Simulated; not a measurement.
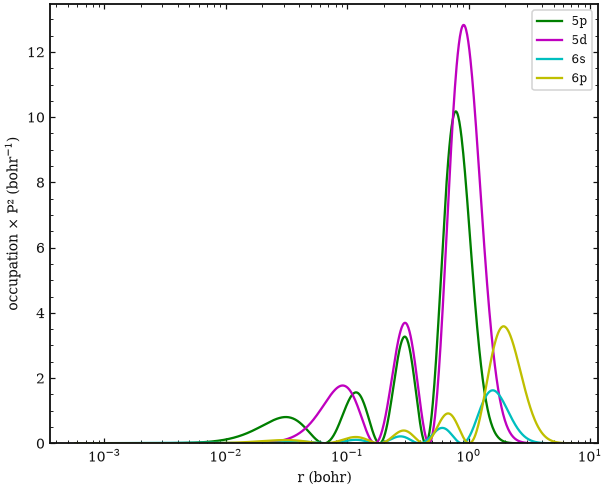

System: the Fr⁺ ion, configuration [Rn]. Method: scalar-relativistic Kohn-Sham, Slater X-alpha with alpha = 0.667, spin-polarised, spherical densities, point nucleus; computed with the in-house radial solver.

```
Z 87
configuration [Rn]
relativity scalar-relativistic
functional xalpha 0.667
spin polarised
nucleus point
c 137.035999084
```

The plot shows the radial probability densities P² of 6s, 5d, 5p and 6p, each times its occupation.

**Read the plot.**

5p: outer maximum at 0.782 bohr, ⟨r⟩ = 0.848 bohr, 3 nodes, eigenvalue −147.2 eV; 5d: outer maximum at 0.908 bohr, ⟨r⟩ = 1.04 bohr, 2 nodes, eigenvalue −61.4 eV; 6s: outer maximum at 1.58 bohr, ⟨r⟩ = 1.76 bohr, 5 nodes, eigenvalue −32.6 eV; 6p: outer maximum at 1.94 bohr, ⟨r⟩ = 2.25 bohr, 4 nodes, eigenvalue −16.3 eV.

Time and hardware: the run behind this took 0.41 s (wall time) on one thread (processor not recorded).
